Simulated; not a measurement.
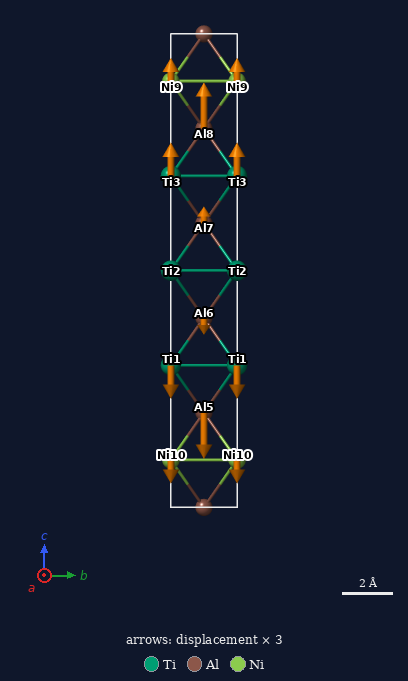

A relaxation of a crystal of Ti3Al5Ni2 (a generated structure, set up in P4/mmm) (coarse preliminary run). The starting structure is drawn; orange arrows show the displacements (the part carried along by the change of the cell is left out), 3 times their true length.

Style: ball-and-stick. Shown: the cell of the calculation, along the a axis.

Level of theory: DFT PBE, scalar-relativistic, plane waves, PAW. Set-up: plane-wave cutoff 420 eV; k-point mesh 6 × 6 × 1; occupations gaussian; smearing width 0.1 eV; collinear spin; cell and atoms relaxed; force threshold 0.04 eV/Å; at most 70 steps.

### Which element moves most?

Aluminium: up to 0.63 Å, against 0.46 Å for titanium.

### What happened in the run?

The largest moves relative to the cell, 0.63 Å, are those of Al atoms. Largest moves by element: Al 0.63 Å, Ti 0.46 Å, Ni 0.32 Å. The volume changes by +3.6 %, with a = b 2.701 → 2.852 Å (+5.6 %), c 19.323 → 17.952 Å (−7.1 %). Some distances before and after: Ni–Ni 3.864 → 2.950 Å, Al–Al 3.865 → 2.959 Å, Al–Ni 2.717 → 2.504 Å, Al–Al 2.701 → 2.852 Å. The space group stays P4/mmm (No. 123). After 6 accepted moves (7 points after the start) the energy has fallen by 1.617 eV per cell of the calculation. The largest force component goes from 1.9 to 0.012 eV/Å. Pressure: 6.54 GPa at the start and −0.05 GPa at the end. At 1 point the geometry stayed and the basis and grid were re-selected for the new cell (energy shift of 7.2 meV per cell of the calculation at most each time). The program noted that the starting moments weren't kept. The run took 2.1 min on 1 thread of Arm Neoverse V2, with other jobs on the host, peak memory 0.52 GiB.

Limits of the set-up: the k-point mesh may be coarse for a cell with partly filled bands.
